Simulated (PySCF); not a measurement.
## Electronic structure of C$_{3}$H$_{7}$P (SMILES C1CPC1) in real space

The calculation's input:

```
{"job": {"kind": "uv", "xc": "PBE0", "basis": "def2-SVPD", "nstates": 8, "ntriplets": 3}, "charge": 0, "multiplicity": 1}
C      0.033067    -0.613035     0.585339
C      1.150492     0.102217    -0.184869
P     -0.080648     1.264300    -1.000127
C     -1.110070    -0.157664    -0.330711
H     -0.079434    -0.194109     1.586000
H      0.151585    -1.694124     0.676149
H      1.603279    -0.542974    -0.939547
H      1.940521     0.562465     0.405842
H     -0.245466     2.049907     0.154231
H     -2.051801     0.103486     0.148480
H     -1.306102    -0.877797    -1.126749
```

Launched as:

```sh
OMP_NUM_THREADS=1 python probes_run.py task.json out
```

Geometry: GFN2-xTB.

Theory: PySCF, PBE0/def2-SVPD, SCF density, gas phase.

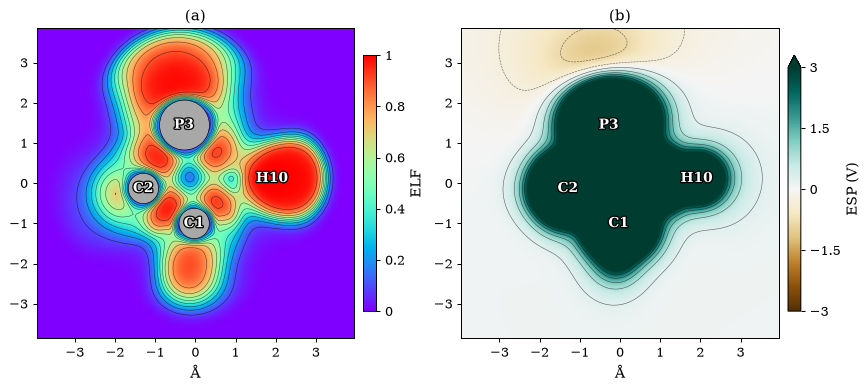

Figure 1. (a) ELF; (b) electrostatic potential on the plane of atoms C1, C2 and P3. Grey discs cover the atomic cores in the ELF map.

Interpret the plot.

Answer. The section cuts through C, P and H sites.
C–C (1.53 Å): the ELF peaks at about 0.95 between the atoms; a covalent bond.
C–P (1.88 Å): the ELF peaks at about 0.95 between the atoms (a covalent bond).
The ELF also peaks beside P3, away from the bonds: lone-pair regions.
In this plane, outside the dense part of the molecule, the potential is most negative (−1.0 V) near P3.

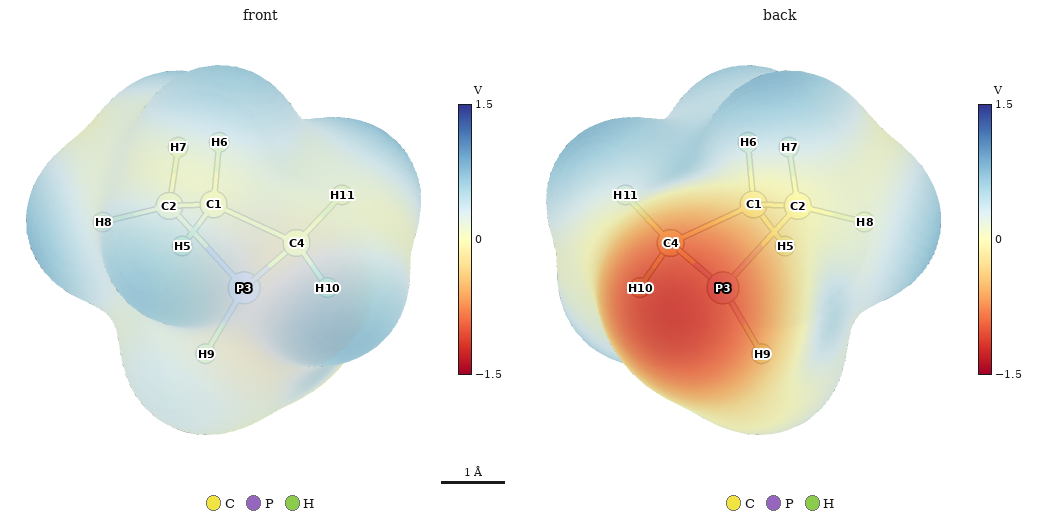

Figure 2. The electrostatic potential painted on the density surface at 0.002 e/bohr³, seen from the front and from behind; red is negative and blue positive.

Which sites attract a positive test charge, and which a negative one?

Answer. A positive charge is drawn to the negative regions and a negative charge to the positive ones. The most negative region (about −1.1 V, or −25 kcal/mol for a unit charge) lies over P3, the most positive (about +0.7 V, or +16 kcal/mol for a unit charge) over the H atoms.

Run time: the TDDFT PBE0/def2-SVPD run behind this (11 atoms in its input) took 12 s (wall time) on one thread of Arm Neoverse V1, with a peak memory of 0.55 GiB. The host was shared with other jobs.
